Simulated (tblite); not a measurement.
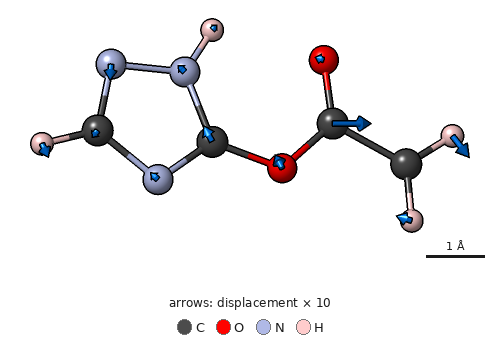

This is a relaxation of C4H4N3O2 (multiplicity 2). The starting structure is drawn; blue arrows show the displacements, 10 times their true length. The two geometries are superimposed by the best rigid fit.

Style: ball-and-stick. Shown at a tilt.

These are results of GFN2-xTB geometry optimisation, gas phase (tblite), not measurements. 

Q: What happened in the run?

A: The atom that moves furthest after the best rigid fit is a C atom (0.076 Å). Largest moves by element: C 0.076 Å, H 0.051 Å, O 0.032 Å, N 0.031 Å. Near-neighbour distances that change, for instance: C–C 1.474 → 1.405 Å, C–O 1.344 → 1.393 Å, C–N 1.362 → 1.342 Å, C–N 1.371 → 1.355 Å. Among the angles between lasting bonds that change: O–C–O 129.2° → 121.8°, C–C–O 121.8° → 127.9°, C–O–C 117.9° → 121.2°. After 24 geometry steps the energy has fallen by 0.203 eV.

Time and hardware: the GFN2-xTB geometry optimisation behind this (13 atoms in its input) took 0.23 s of wall time on one thread of Arm Neoverse N1, with a peak memory of 0.18 GiB. The host was shared, so the time is rough.
